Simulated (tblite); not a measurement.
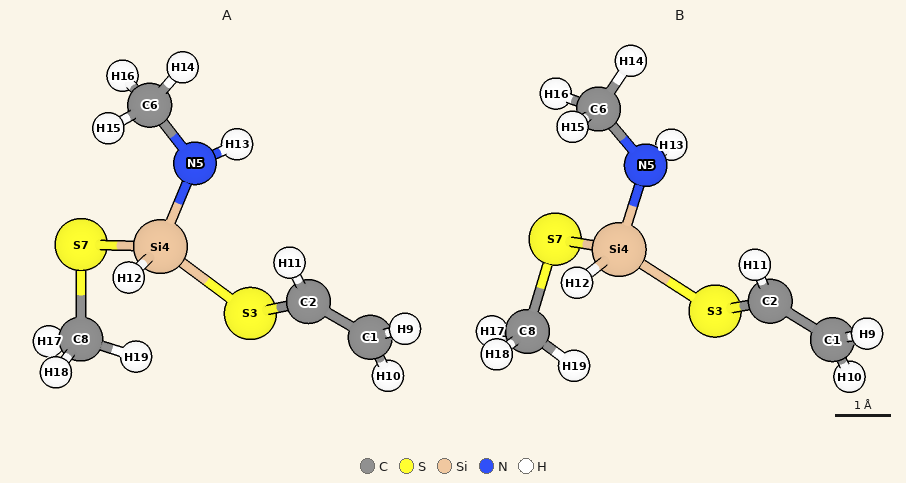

Two geometries of C4H11NS2Si, drawn at one scale. One is the start of a relaxation, the other its converged end. A ball-and-stick model, seen at a tilt.

Computed with GFN2-xTB geometry optimisation, gas phase in tblite. 

### Which of the two is the end point?

Structure A is the relaxed one. After 89 geometry steps the energy has fallen by 27.2 kJ/mol. The atom that moves furthest after the best rigid fit is H16 (0.50 Å). By element the largest moves are H 0.50 Å, S 0.46 Å, C 0.21 Å, Si 0.13 Å, N 0.06 Å. Near-neighbour distances that change, for instance: C2–S3 1.722 → 1.759 Å, C1–C2 1.351 → 1.321 Å, Si4–N5 1.680 → 1.709 Å, Si4–H12 1.485 → 1.460 Å. Among the angles between lasting bonds that change: Si4–N5–H13 106.3° → 118.0°, N5–Si4–S7 106.6° → 114.4°, S3–C2–H11 120.3° → 114.4°. Groups turn about Si4–S7 by about 20°. Cost: 2.9 s on 1 thread of Intel(R) Xeon(R) Processor @ 2.50GHz (shared host).
